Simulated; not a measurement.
# Molecular dynamics, with input and output: SiH4O (part 1 of 3)

The run: molecular dynamics of SiH4O. Method and program: RKS r2SCANh/def2-SVP.

It belongs to a series of runs on one base structure; here: dynamics from the highest image of the converged band.

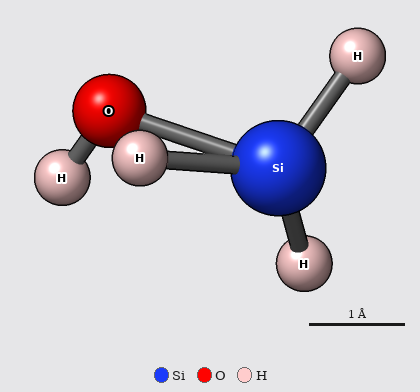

Figure 1. The starting structure (ball-and-stick view, seen at a tilt). Bond lengths as drawn: H–O 0.97 Å, H–Si 1.50 to 1.62 Å and O–Si 1.92 Å.

## Input
```yaml
crystal:
  periodic: [false, false, false]
  atoms:
    - { symbol: Si, position_ang: [0.165587, 0.031971, -0.343538] }
    - { symbol: O, position_ang: [0.66621, 0.1986, 1.507026] }
    - { symbol: H, position_ang: [0.595985, -0.658099, 1.954835] }
    - { symbol: H, position_ang: [1.508414, 0.009887, 0.562096] }
    - { symbol: H, position_ang: [-0.696299, 1.240715, -0.54782] }
    - { symbol: H, position_ang: [-0.819396, -1.104475, -0.313998] }
basis:
  gaussian: { orbitals: def2-SVP }
hamiltonian:
  xc: r2scanh
md:
  timestep: 0.5
  n_steps: 200
  ensemble: nve
  temperature: 100.0
  initial_velocities: maxwell_boltzmann
  seed: 3833
```

Machine: 1 thread of Arm Neoverse V2, 24 GiB of memory available, shared host.

Command:
```bash
dft run input.yaml --threads 1 --pin off --max-ram 2048MiB --backend cpu --events-out ev --progress --plain --runs-dir out
```

## What the program printed
```
Engine: dft, aarch64-unknown-linux-gnu
Functional definition: r2SCANh
  parameter a = 0.1
  parameter k0 = 0.174
  parameter k1 = 0.065
  parameter a1 = 4.9479
  exchange = (1 - a)*r2scan_x(k0 = k0, k1 = k1, a1 = a1) + a*exact_x
  correlation = r2scan_c
535 factors; integrals over basis functions are off by at most 2.9e-4 eV
mean field evaluation 1: about -9977.5080 eV, gradient 4.4e1 eV
mean field evaluation 2: about -9958.3931 eV, gradient 1.0e2 eV
mean field evaluation 4: about -9980.9846 eV, gradient 4.5e0 eV
mean field evaluation 8: about -9981.0578 eV, gradient 3.2e-2 eV
mean field -9981.05779325 eV, -366.7971084980 hartree, gradient 2.8e-5 eV, S^2 0.000000; 0 other end points of the search recorded, 0 dependent functions left out
the calculation of the forces begins
reference -9981.05780037 eV, -366.7971087595 hartree; 13, 13 occupied and 39, 39 virtual orbitals, 535 factors
md step     0: t =     0.00 fs  T =   100.0 K  F+E_penalty+E_count = -9981.05779325 eV  E_kin = 0.051704 eV  conserved = -9981.00608925 eV  (22 SCF iters)
these checks for a lower state are left out or cut short: starts, cluster_reference, orbital_swaps, neighbouring_geometries, increment
535 factors; integrals over basis functions are off by at most 2.9e-4 eV
mean field evaluation 16: about -9981.0588 eV, gradient 4.2e-4 eV
mean field -9981.05663135 eV, -366.7970657991 hartree, gradient 3.1e-5 eV, S^2 0.000000; 0 other end points of the search recorded, 0 dependent functions left out
the calculation of the forces begins
reference -9981.05663847 eV, -366.7970660606 hartree; 13, 13 occupied and 39, 39 virtual orbitals, 535 factors
md step     1: t =     0.50 fs  T =    97.8 K  F+E_penalty+E_count = -9981.05663135 eV  E_kin = 0.050561 eV  conserved = -9981.00607081 eV  (23 SCF iters)
[... from here on the SCF iterations and repeated set-up lines of each step are left out, up to the last step ...]
md step     2: t =     1.00 fs  T =    91.8 K  F+E_penalty+E_count = -9981.05349777 eV  E_kin = 0.047477 eV  conserved = -9981.00602088 eV  (23 SCF iters)
md step     3: t =     1.50 fs  T =    83.6 K  F+E_penalty+E_count = -9981.04917165 eV  E_kin = 0.043211 eV  conserved = -9981.00596045 eV  (23 SCF iters)
md step     4: t =     2.00 fs  T =    74.8 K  F+E_penalty+E_count = -9981.04459800 eV  E_kin = 0.038684 eV  conserved = -9981.00591353 eV  (22 SCF iters)
md step     5: t =     2.50 fs  T =    66.9 K  F+E_penalty+E_count = -9981.04051029 eV  E_kin = 0.034614 eV  conserved = -9981.00589633 eV  (22 SCF iters)
md step     6: t =     3.00 fs  T =    60.5 K  F+E_penalty+E_count = -9981.03718626 eV  E_kin = 0.031279 eV  conserved = -9981.00590718 eV  (22 SCF iters)
md step     7: t =     3.50 fs  T =    55.2 K  F+E_penalty+E_count = -9981.03447100 eV  E_kin = 0.028541 eV  conserved = -9981.00592969 eV  (22 SCF iters)
md step     8: t =     4.00 fs  T =    50.4 K  F+E_penalty+E_count = -9981.03202405 eV  E_kin = 0.026080 eV  conserved = -9981.00594440 eV  (22 SCF iters)
md step     9: t =     4.50 fs  T =    45.8 K  F+E_penalty+E_count = -9981.02961673 eV  E_kin = 0.023676 eV  conserved = -9981.00594056 eV  (22 SCF iters)
md step    10: t =     5.00 fs  T =    41.4 K  F+E_penalty+E_count = -9981.02730118 eV  E_kin = 0.021381 eV  conserved = -9981.00592052 eV  (21 SCF iters)
md step    11: t =     5.50 fs  T =    37.7 K  F+E_penalty+E_count = -9981.02537801 eV  E_kin = 0.019481 eV  conserved = -9981.00589686 eV  (22 SCF iters)
md step    12: t =     6.00 fs  T =    35.4 K  F+E_penalty+E_count = -9981.02420773 eV  E_kin = 0.018323 eV  conserved = -9981.00588429 eV  (21 SCF iters)
md step    13: t =     6.50 fs  T =    35.0 K  F+E_penalty+E_count = -9981.02398115 eV  E_kin = 0.018088 eV  conserved = -9981.00589299 eV  (21 SCF iters)
md step    14: t =     7.00 fs  T =    36.0 K  F+E_penalty+E_count = -9981.02455882 eV  E_kin = 0.018635 eV  conserved = -9981.00592382 eV  (22 SCF iters)
md step    15: t =     7.50 fs  T =    37.7 K  F+E_penalty+E_count = -9981.02545420 eV  E_kin = 0.019486 eV  conserved = -9981.00596865 eV  (22 SCF iters)
md step    16: t =     8.00 fs  T =    38.6 K  F+E_penalty+E_count = -9981.02597228 eV  E_kin = 0.019962 eV  conserved = -9981.00601002 eV  (20 SCF iters)
md step    17: t =     8.50 fs  T =    37.6 K  F+E_penalty+E_count = -9981.02547556 eV  E_kin = 0.019446 eV  conserved = -9981.00602982 eV  (23 SCF iters)
md step    18: t =     9.00 fs  T =    34.2 K  F+E_penalty+E_count = -9981.02367441 eV  E_kin = 0.017660 eV  conserved = -9981.00601475 eV  (23 SCF iters)
md step    19: t =     9.50 fs  T =    28.7 K  F+E_penalty+E_count = -9981.02082470 eV  E_kin = 0.014859 eV  conserved = -9981.00596540 eV  (23 SCF iters)
md step    20: t =    10.00 fs  T =    22.8 K  F+E_penalty+E_count = -9981.01771102 eV  E_kin = 0.011813 eV  conserved = -9981.00589840 eV  (22 SCF iters)
md step    21: t =    10.50 fs  T =    18.5 K  F+E_penalty+E_count = -9981.01538466 eV  E_kin = 0.009545 eV  conserved = -9981.00584011 eV  (21 SCF iters)
md step    22: t =    11.00 fs  T =    17.3 K  F+E_penalty+E_count = -9981.01475712 eV  E_kin = 0.008944 eV  conserved = -9981.00581314 eV  (21 SCF iters)
md step    23: t =    11.50 fs  T =    20.2 K  F+E_penalty+E_count = -9981.01625406 eV  E_kin = 0.010430 eV  conserved = -9981.00582367 eV  (22 SCF iters)
md step    24: t =    12.00 fs  T =    26.8 K  F+E_penalty+E_count = -9981.01971717 eV  E_kin = 0.013857 eV  conserved = -9981.00585992 eV  (21 SCF iters)
md step    25: t =    12.50 fs  T =    36.1 K  F+E_penalty+E_count = -9981.02458816 eV  E_kin = 0.018689 eV  conserved = -9981.00589961 eV  (24 SCF iters)
md step    26: t =    13.00 fs  T =    47.0 K  F+E_penalty+E_count = -9981.03024747 eV  E_kin = 0.024324 eV  conserved = -9981.00592393 eV  (23 SCF iters)
md step    27: t =    13.50 fs  T =    58.8 K  F+E_penalty+E_count = -9981.03630688 eV  E_kin = 0.030381 eV  conserved = -9981.00592577 eV  (23 SCF iters)
md step    28: t =    14.00 fs  T =    71.2 K  F+E_penalty+E_count = -9981.04272584 eV  E_kin = 0.036816 eV  conserved = -9981.00590991 eV  (23 SCF iters)
md step    29: t =    14.50 fs  T =    84.8 K  F+E_penalty+E_count = -9981.04974279 eV  E_kin = 0.043855 eV  conserved = -9981.00588756 eV  (23 SCF iters)
md step    30: t =    15.00 fs  T =   100.3 K  F+E_penalty+E_count = -9981.05770351 eV  E_kin = 0.051834 eV  conserved = -9981.00586946 eV  (22 SCF iters)
md step    31: t =    15.50 fs  T =   118.0 K  F+E_penalty+E_count = -9981.06689354 eV  E_kin = 0.061033 eV  conserved = -9981.00586081 eV  (22 SCF iters)
md step    32: t =    16.00 fs  T =   138.5 K  F+E_penalty+E_count = -9981.07745813 eV  E_kin = 0.071599 eV  conserved = -9981.00585944 eV  (23 SCF iters)
md step    33: t =    16.50 fs  T =   161.7 K  F+E_penalty+E_count = -9981.08944458 eV  E_kin = 0.083589 eV  conserved = -9981.00585511 eV  (23 SCF iters)
md step    34: t =    17.00 fs  T =   187.8 K  F+E_penalty+E_count = -9981.10295904 eV  E_kin = 0.097123 eV  conserved = -9981.00583631 eV  (22 SCF iters)
md step    35: t =    17.50 fs  T =   217.7 K  F+E_penalty+E_count = -9981.11836083 eV  E_kin = 0.112566 eV  conserved = -9981.00579462 eV  (23 SCF iters)
md step    36: t =    18.00 fs  T =   252.7 K  F+E_penalty+E_count = -9981.13639042 eV  E_kin = 0.130654 eV  conserved = -9981.00573596 eV  (23 SCF iters)
md step    37: t =    18.50 fs  T =   294.8 K  F+E_penalty+E_count = -9981.15808996 eV  E_kin = 0.152405 eV  conserved = -9981.00568501 eV  (23 SCF iters)
md step    38: t =    19.00 fs  T =   345.7 K  F+E_penalty+E_count = -9981.18443895 eV  E_kin = 0.178756 eV  conserved = -9981.00568314 eV  (23 SCF iters)
md step    39: t =    19.50 fs  T =   406.1 K  F+E_penalty+E_count = -9981.21574561 eV  E_kin = 0.209969 eV  conserved = -9981.00577673 eV  (23 SCF iters)
md step    40: t =    20.00 fs  T =   473.8 K  F+E_penalty+E_count = -9981.25099223 eV  E_kin = 0.244999 eV  conserved = -9981.00599351 eV  (25 SCF iters)
md step    41: t =    20.50 fs  T =   543.8 K  F+E_penalty+E_count = -9981.28748721 eV  E_kin = 0.281176 eV  conserved = -9981.00631117 eV  (23 SCF iters)
md step    42: t =    21.00 fs  T =   608.6 K  F+E_penalty+E_count = -9981.32127406 eV  E_kin = 0.314647 eV  conserved = -9981.00662723 eV  (23 SCF iters)
md step    43: t =    21.50 fs  T =   661.3 K  F+E_penalty+E_count = -9981.34869146 eV  E_kin = 0.341934 eV  conserved = -9981.00675763 eV  (23 SCF iters)
md step    44: t =    22.00 fs  T =   701.1 K  F+E_penalty+E_count = -9981.36899771 eV  E_kin = 0.362479 eV  conserved = -9981.00651834 eV  (23 SCF iters)
md step    45: t =    22.50 fs  T =   736.5 K  F+E_penalty+E_count = -9981.38674295 eV  E_kin = 0.380819 eV  conserved = -9981.00592405 eV  (23 SCF iters)
md step    46: t =    23.00 fs  T =   784.8 K  F+E_penalty+E_count = -9981.41111550 eV  E_kin = 0.405766 eV  conserved = -9981.00534944 eV  (22 SCF iters)
md step    47: t =    23.50 fs  T =   860.8 K  F+E_penalty+E_count = -9981.45037777 eV  E_kin = 0.445046 eV  conserved = -9981.00533226 eV  (22 SCF iters)
md step    48: t =    24.00 fs  T =   964.0 K  F+E_penalty+E_count = -9981.50446568 eV  E_kin = 0.498420 eV  conserved = -9981.00604589 eV  (22 SCF iters)
md step    49: t =    24.50 fs  T =  1075.0 K  F+E_penalty+E_count = -9981.56288954 eV  E_kin = 0.555823 eV  conserved = -9981.00706623 eV  (23 SCF iters)
md step    50: t =    25.00 fs  T =  1166.5 K  F+E_penalty+E_count = -9981.61088772 eV  E_kin = 0.603113 eV  conserved = -9981.00777502 eV  (23 SCF iters)
md step    51: t =    25.50 fs  T =  1219.4 K  F+E_penalty+E_count = -9981.63833009 eV  E_kin = 0.630461 eV  conserved = -9981.00786892 eV  (23 SCF iters)
md step    52: t =    26.00 fs  T =  1231.7 K  F+E_penalty+E_count = -9981.64429801 eV  E_kin = 0.636855 eV  conserved = -9981.00744307 eV  (23 SCF iters)
md step    53: t =    26.50 fs  T =  1216.7 K  F+E_penalty+E_count = -9981.63586875 eV  E_kin = 0.629097 eV  conserved = -9981.00677209 eV  (23 SCF iters)
md step    54: t =    27.00 fs  T =  1195.1 K  F+E_penalty+E_count = -9981.62402550 eV  E_kin = 0.617912 eV  conserved = -9981.00611382 eV  (24 SCF iters)
md step    55: t =    27.50 fs  T =  1187.4 K  F+E_penalty+E_count = -9981.61959445 eV  E_kin = 0.613949 eV  conserved = -9981.00564547 eV  (23 SCF iters)
md step    56: t =    28.00 fs  T =  1208.5 K  F+E_penalty+E_count = -9981.63033005 eV  E_kin = 0.624858 eV  conserved = -9981.00547183 eV  (22 SCF iters)
md step    57: t =    28.50 fs  T =  1263.9 K  F+E_penalty+E_count = -9981.65914615 eV  E_kin = 0.653504 eV  conserved = -9981.00564248 eV  (23 SCF iters)
md step    58: t =    29.00 fs  T =  1348.3 K  F+E_penalty+E_count = -9981.70329579 eV  E_kin = 0.697148 eV  conserved = -9981.00614799 eV  (23 SCF iters)
md step    59: t =    29.50 fs  T =  1446.0 K  F+E_penalty+E_count = -9981.75455467 eV  E_kin = 0.747657 eV  conserved = -9981.00689806 eV  (21 SCF iters)
md step    60: t =    30.00 fs  T =  1533.9 K  F+E_penalty+E_count = -9981.80076959 eV  E_kin = 0.793091 eV  conserved = -9981.00767813 eV  (21 SCF iters)
md step    61: t =    30.50 fs  T =  1588.3 K  F+E_penalty+E_count = -9981.82935204 eV  E_kin = 0.821222 eV  conserved = -9981.00812989 eV  (21 SCF iters)
md step    62: t =    31.00 fs  T =  1595.6 K  F+E_penalty+E_count = -9981.83282938 eV  E_kin = 0.824967 eV  conserved = -9981.00786215 eV  (21 SCF iters)
md step    63: t =    31.50 fs  T =  1562.2 K  F+E_penalty+E_count = -9981.81453167 eV  E_kin = 0.807736 eV  conserved = -9981.00679568 eV  (23 SCF iters)
md step    64: t =    32.00 fs  T =  1516.0 K  F+E_penalty+E_count = -9981.78937586 eV  E_kin = 0.783858 eV  conserved = -9981.00551806 eV  (21 SCF iters)
md step    65: t =    32.50 fs  T =  1489.6 K  F+E_penalty+E_count = -9981.77521736 eV  E_kin = 0.770206 eV  conserved = -9981.00501178 eV  (21 SCF iters)
md step    66: t =    33.00 fs  T =  1495.9 K  F+E_penalty+E_count = -9981.77911714 eV  E_kin = 0.773434 eV  conserved = -9981.00568307 eV  (21 SCF iters)
md step    67: t =    33.50 fs  T =  1518.0 K  F+E_penalty+E_count = -9981.79174077 eV  E_kin = 0.784849 eV  conserved = -9981.00689200 eV  (21 SCF iters)
md step    68: t =    34.00 fs  T =  1524.9 K  F+E_penalty+E_count = -9981.79609988 eV  E_kin = 0.788410 eV  conserved = -9981.00769004 eV  (21 SCF iters)
md step    69: t =    34.50 fs  T =  1495.6 K  F+E_penalty+E_count = -9981.78094146 eV  E_kin = 0.773261 eV  conserved = -9981.00768085 eV  (21 SCF iters)
md step    70: t =    35.00 fs  T =  1430.8 K  F+E_penalty+E_count = -9981.74683132 eV  E_kin = 0.739760 eV  conserved = -9981.00707093 eV  (22 SCF iters)
md step    71: t =    35.50 fs  T =  1348.5 K  F+E_penalty+E_count = -9981.70349046 eV  E_kin = 0.697219 eV  conserved = -9981.00627165 eV  (22 SCF iters)
md step    72: t =    36.00 fs  T =  1272.8 K  F+E_penalty+E_count = -9981.66370594 eV  E_kin = 0.658094 eV  conserved = -9981.00561185 eV  (22 SCF iters)
md step    73: t =    36.50 fs  T =  1224.0 K  F+E_penalty+E_count = -9981.63814722 eV  E_kin = 0.632875 eV  conserved = -9981.00527195 eV  (23 SCF iters)
md step    74: t =    37.00 fs  T =  1212.8 K  F+E_penalty+E_count = -9981.63236864 eV  E_kin = 0.627053 eV  conserved = -9981.00531568 eV  (22 SCF iters)
md step    75: t =    37.50 fs  T =  1237.7 K  F+E_penalty+E_count = -9981.64568589 eV  E_kin = 0.639955 eV  conserved = -9981.00573100 eV  (22 SCF iters)
md step    76: t =    38.00 fs  T =  1286.0 K  F+E_penalty+E_count = -9981.67137402 eV  E_kin = 0.664932 eV  conserved = -9981.00644229 eV  (22 SCF iters)
md step    77: t =    38.50 fs  T =  1336.0 K  F+E_penalty+E_count = -9981.69801967 eV  E_kin = 0.690740 eV  conserved = -9981.00727975 eV  (22 SCF iters)
md step    78: t =    39.00 fs  T =  1362.6 K  F+E_penalty+E_count = -9981.71244705 eV  E_kin = 0.704520 eV  conserved = -9981.00792698 eV  (22 SCF iters)
md step    79: t =    39.50 fs  T =  1347.8 K  F+E_penalty+E_count = -9981.70482460 eV  E_kin = 0.696875 eV  conserved = -9981.00794967 eV  (22 SCF iters)
md step    80: t =    40.00 fs  T =  1292.1 K  F+E_penalty+E_count = -9981.67516337 eV  E_kin = 0.668089 eV  conserved = -9981.00707390 eV  (22 SCF iters)
md step    81: t =    40.50 fs  T =  1220.7 K  F+E_penalty+E_count = -9981.63683928 eV  E_kin = 0.631176 eV  conserved = -9981.00566334 eV  (22 SCF iters)
md step    82: t =    41.00 fs  T =  1171.8 K  F+E_penalty+E_count = -9981.61061780 eV  E_kin = 0.605851 eV  conserved = -9981.00476642 eV  (22 SCF iters)
md step    83: t =    41.50 fs  T =  1168.7 K  F+E_penalty+E_count = -9981.60942761 eV  E_kin = 0.604243 eV  conserved = -9981.00518469 eV  (22 SCF iters)
md step    84: t =    42.00 fs  T =  1200.3 K  F+E_penalty+E_count = -9981.62714690 eV  E_kin = 0.620619 eV  conserved = -9981.00652835 eV  (23 SCF iters)
md step    85: t =    42.50 fs  T =  1230.8 K  F+E_penalty+E_count = -9981.64403098 eV  E_kin = 0.636355 eV  conserved = -9981.00767622 eV  (23 SCF iters)
md step    86: t =    43.00 fs  T =  1227.7 K  F+E_penalty+E_count = -9981.64268490 eV  E_kin = 0.634749 eV  conserved = -9981.00793553 eV  (22 SCF iters)
md step    87: t =    43.50 fs  T =  1182.2 K  F+E_penalty+E_count = -9981.61863158 eV  E_kin = 0.611232 eV  conserved = -9981.00739982 eV  (23 SCF iters)
md step    88: t =    44.00 fs  T =  1108.4 K  F+E_penalty+E_count = -9981.57961308 eV  E_kin = 0.573077 eV  conserved = -9981.00653631 eV  (22 SCF iters)
md step    89: t =    44.50 fs  T =  1031.1 K  F+E_penalty+E_count = -9981.53886031 eV  E_kin = 0.533096 eV  conserved = -9981.00576442 eV  (22 SCF iters)
md step    90: t =    45.00 fs  T =   973.3 K  F+E_penalty+E_count = -9981.50857112 eV  E_kin = 0.503260 eV  conserved = -9981.00531154 eV  (22 SCF iters)
```

Cost: the r2SCANh/def2-SVP dynamics run behind this (6 atoms in its input) took 4.2 min of wall time on one thread of Arm Neoverse V2. The machine was shared with other jobs. The program was a development build.
